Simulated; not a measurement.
A series of calculations on SiNH$_{4}$OF

**1. Relaxation**

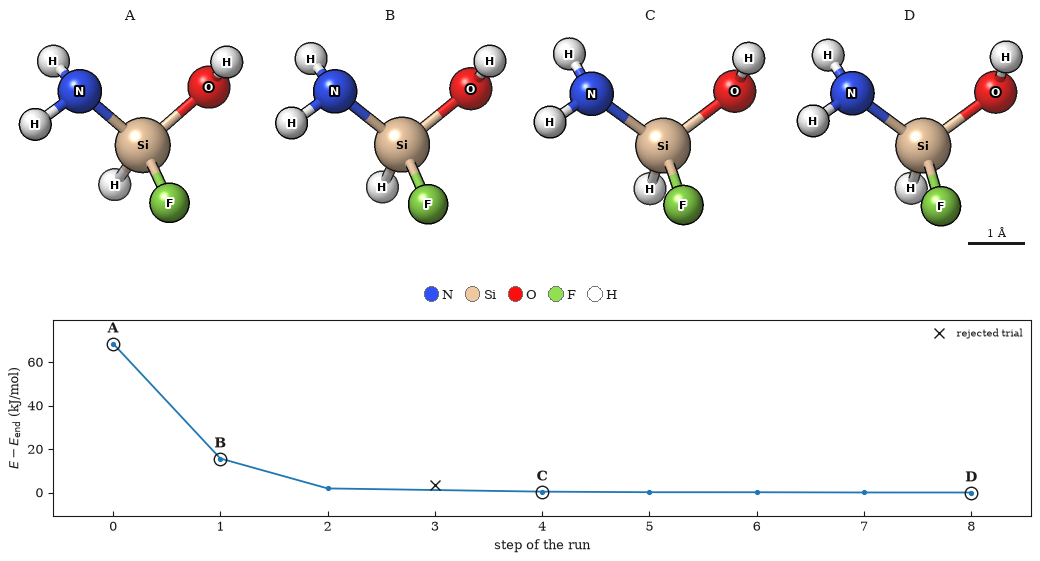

Frames of a relaxation of SiNH$_{4}$OF, marked on the history of the run. The picture is a ball-and-stick view, seen face on.

The run was meant to prepare an end point of a later path (hydrogen shift) calculation, from a guessed geometry; whether the relaxed structure still is that end point isn't judged here.

Theory: RKS PBE0-D4/cc-pVDZ.

Input file:
```yaml
crystal:
  periodic: [false, false, false]
  atoms:
    - { symbol: "N", position_ang: [-1.0255, 0.404, -0.0543] }
    - { symbol: Si, position_ang: [0.5305, -0.0312, -0.1989] }
    - { symbol: O, position_ang: [0.6991, -1.0655, 1.0435] }
    - { symbol: F, position_ang: [0.756, -0.8117, -1.5739] }
    - { symbol: H, position_ang: [-1.3012, 0.9946, -0.9041] }
    - { symbol: H, position_ang: [-1.1522, 1.0904, 0.7281] }
    - { symbol: H, position_ang: [1.4282, 1.1613, -0.1151] }
    - { symbol: H, position_ang: [0.1573, -1.799, 1.019] }
basis:
  gaussian: { orbitals: cc-pVDZ }
hamiltonian:
  xc: pbe0
  dispersion: d4
relax:
  f_tol: 0.02
  max_steps: 50
```

Command:
```bash
dft run input.yaml --threads 1 --pin off --max-ram 2048MiB --backend cpu --events-out ev --progress --plain --runs-dir out
```

Q: Describe the path.

A: After 7 accepted moves (8 points after the start) the energy has fallen by 68.5 kJ/mol. Largest force component: 4.7 eV/Å at the start, 0.0095 eV/Å at the end. The line search rejected the trial step at point 3 of the run, counted from 0. H7 moves most after the best rigid fit: 0.32 Å. By element the largest moves are H 0.32 Å, F 0.17 Å, O 0.17 Å, N 0.14 Å, Si 0.05 Å. Near-neighbour distances that change, for instance: N1–Si2 1.622 → 1.727 Å, N1–H5 1.071 → 1.016 Å, O3–H8 0.912 → 0.966 Å, Si2–F4 1.597 → 1.644 Å. Bond angles that change, for instance: O3–Si2–H7 113.7° → 104.5°, N1–Si2–H7 110.9° → 119.9°, N1–Si2–O3 101.7° → 110.0°. The run took 29 s on 1 thread of Arm Neoverse V2, on a shared host, peak memory 0.15 GiB. From step 0 to 1: H7 moves most (0.15 Å), energy −52.9 kJ/mol. From step 1 to 4: H7 moves most (0.15 Å), energy −15.2 kJ/mol. From step 4 to 8: H5 moves most (0.08 Å), energy −0.39 kJ/mol.

**2. Relaxation**

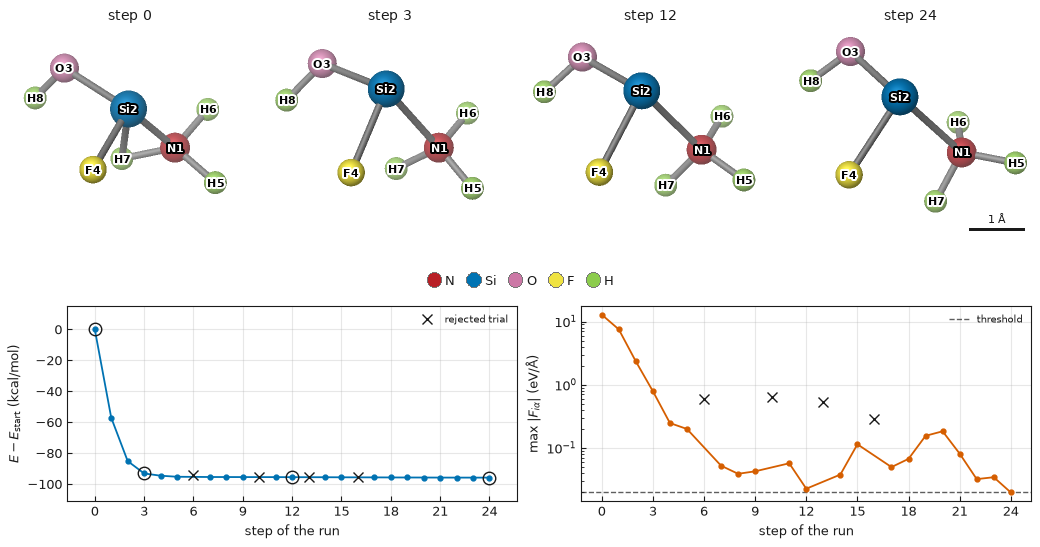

Frames of a relaxation of SiNH₄OF, marked on the history of the run. A ball-and-stick model, seen from a free direction.

The run was meant to prepare an end point of a later path (hydrogen shift) calculation, from a guessed geometry; whether the relaxed structure still is that end point isn't judged here.

All numbers below come from RKS PBE0-D4/cc-pVDZ. Set-up: no spin polarisation; force threshold 0.02 eV/Å; at most 50 steps.

Question: Describe the path.

Answer: The atom that moves furthest after the best rigid fit is H7 (1.02 Å). Largest moves by element: H 1.02 Å, F 0.66 Å, Si 0.50 Å, O 0.33 Å, N 0.16 Å. Near-neighbour distances that change, for instance: Si2–H7 1.753 → 2.636 Å, N1–Si2 1.622 → 2.167 Å, Si2–F4 1.597 → 1.703 Å, Si2–O3 1.625 → 1.715 Å. Among the angles between lasting bonds that change: Si2–N1–H7 79.1° → 105.8°, N1–Si2–F4 110.1° → 84.9°, H5–N1–H7 130.7° → 108.3°. After 20 accepted moves (24 points after the start) the energy has fallen by 95.8 kcal/mol. Largest force component: 13 eV/Å at the start, 0.02 eV/Å at the end. The line search rejected the trial steps at points 6, 10, 13, 16 of the run, counted from 0. From step 0 to 3: Si2 moves most (0.48 Å), energy −93.1 kcal/mol. From step 3 to 12: H7 moves most (0.36 Å), energy −2.41 kcal/mol. From step 12 to 24: H atoms move most (0.46 Å), energy −0.29 kcal/mol.

```csv
step,"E − E(0), kcal/mol","largest force component, eV/Å",note
0,0.00,12.8414,
1,-57.08,7.5030,
2,-85.09,2.3365,
3,-93.07,0.7885,
4,-94.53,0.2471,
5,-95.21,0.1991,
6,-93.91,0.5848,rejected
7,-95.37,0.0523,
8,-95.39,0.0389,
9,-95.42,0.0426,
10,-95.10,0.6405,rejected
11,-95.44,0.0570,
12,-95.48,0.0226,
13,-95.33,0.5311,rejected
14,-95.52,0.0378,
15,-95.56,0.1140,
16,-95.55,0.2887,rejected
17,-95.61,0.0497,
18,-95.66,0.0670,
19,-95.69,0.1552,
20,-95.70,0.1830,
21,-95.74,0.0811,
22,-95.76,0.0320,
23,-95.77,0.0343,
24,-95.77,0.0197,
```

**3. Path**

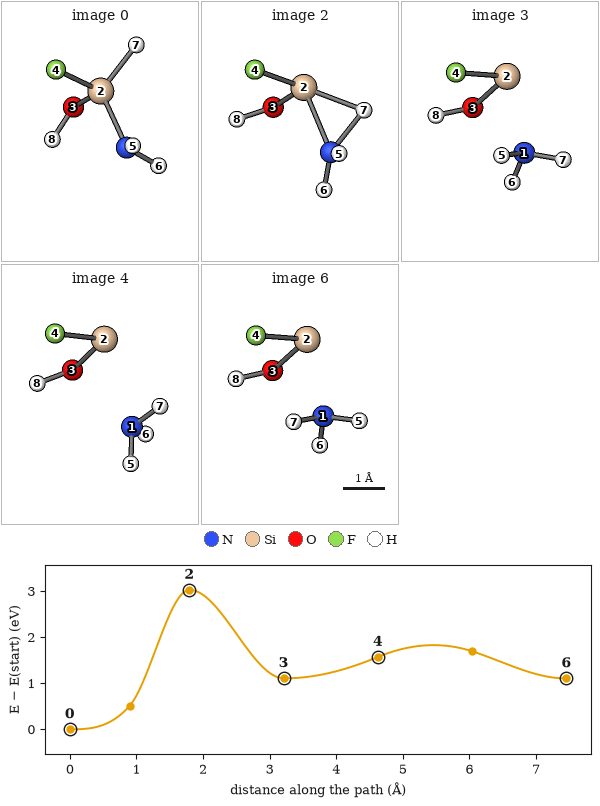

NEB run on SiNH₄OF. Images are numbered from 0 (start) to 6 (end). A ball-and-stick model, seen from a free direction.

All numbers below come from RKS PBE0-D4/cc-pVDZ. Set-up: 5 movable images; climbing image; force threshold 0.05 eV/Å; iteration limit 60; starting path through a guess of the saddle point.

> What happens along the path, and what is the barrier?

The path has more than one stage, and so few images may leave a stage unresolved. Breaking: Si2–H7 (1.49 → 1.62 at the top → 2.64 Å). Forming: N1–H7 (2.78 → 1.43 at the top → 1.02 Å). The highest point, image 2, lies 3.03 eV above the start and 1.92 eV above the end; the end is at +1.11 eV relative to the start. The profile has 2 maxima (images 2, 5) with a dip at image 3 (+1.11 eV), so the process runs in steps. The band converged in 56 iterations. The largest component of the band force went from 150 to 0.022 eV/Å. The climbing image converged on the top of the path. Its vibrational analysis gives one imaginary mode (1486i cm⁻¹), as a transition state must have.

Cost: 12 min on 1 thread of Arm Neoverse V2, with other jobs on the host, peak memory 0.15 GiB.
